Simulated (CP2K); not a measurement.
# Boric acid: bond lengths and angles

Boric acid (BH₃O₃), its geometry optimised with PBE in CP2K. Hydrogen atoms carry no label.

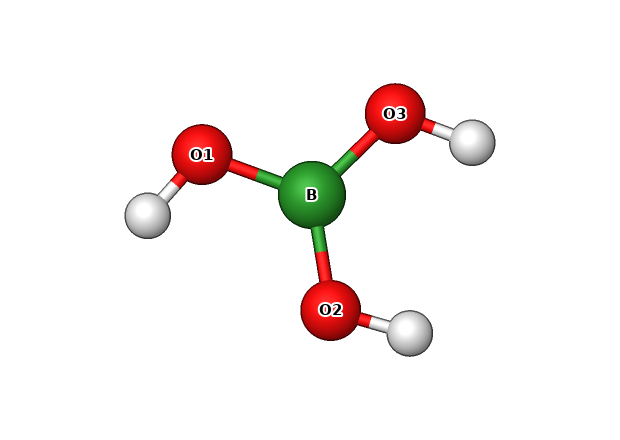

All atoms other than hydrogen lie in one plane, to within 0.01 Å.

| bond | length (Å) |
| --- | --- |
| O1–B | 1.378 |
| B–O2 | 1.393 |
| B–O3 | 1.381 |

| angle | degrees |
| --- | --- |
| O1–B–O2 | 119.2 |
| O1–B–O3 | 115.1 |
| O2–B–O3 | 125.6 |

Measured cost: 2.8 min on 2 threads of Arm Neoverse V2, shared host (CP2K, relaxation, PBE, BH3O3, 7 atoms, basis TZV2P-MOLOPT).
